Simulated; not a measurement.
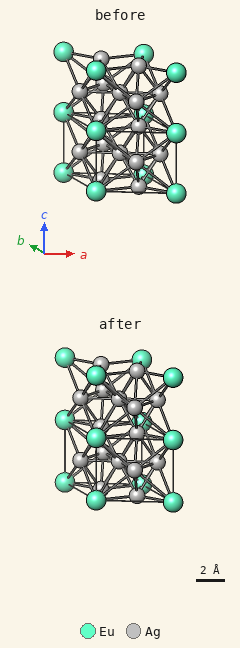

The structure of solid EuAg$_{5}$ (a generated structure, set up in P6/mmm) before (top) and after (bottom) a relaxation, at one scale.

The picture is a ball-and-stick view of the cell of the calculation, repeated 1 × 1 × 2 with one cell outlined, seen slightly off an axis.

Theory: DFT PBEsol, scalar-relativistic, plane waves, PAW. Set-up: plane-wave cutoff 420 eV; k-point mesh 6 × 6 × 8; occupations gaussian; smearing width 0.05 eV; collinear spin; cell and atoms relaxed; force threshold 0.005 eV/Å; at most 80 steps.

Describe what moved and what it gained.

The atoms keep their places relative to the cell (all moves are under 0.005 Å). Cell: a = b 5.763 → 5.532 Å (−4.0 %), c 4.460 → 4.609 Å (+3.3 %). Volume −4.8 %. Some distances before and after: Ag–Eu 3.327 → 3.194 Å, Ag–Ag 2.882 → 2.766 Å, Ag–Eu 3.644 → 3.600 Å, Ag–Ag 2.782 → 2.804 Å. The space group stays P6/mmm (No. 191). After 4 accepted moves (5 points after the start) the energy has fallen by 23.9 meV per atom. All forces vanish by symmetry, so only the cell relaxes. Pressure: −2.80 GPa at the start and −0.01 GPa at the end. The SCF was repeated once at an unchanged geometry on a basis and grid sized afresh for the cell, which shifted the energy by 0.4 meV per atom at most.

Limits of the set-up: 4f states are treated without a Hubbard U.

The PBEsol cell relaxation behind this (6 atoms in its input) needed 38 s (wall time) on 8 threads of Arm Neoverse V2, with a peak memory of 0.98 GiB. Command: `dft run input.yaml --threads 8 --pin off --max-ram 14336MiB --backend cpu --events-out ev --progress --plain --runs-dir out`. The host was shared, so the time is rough. The program was a development build.
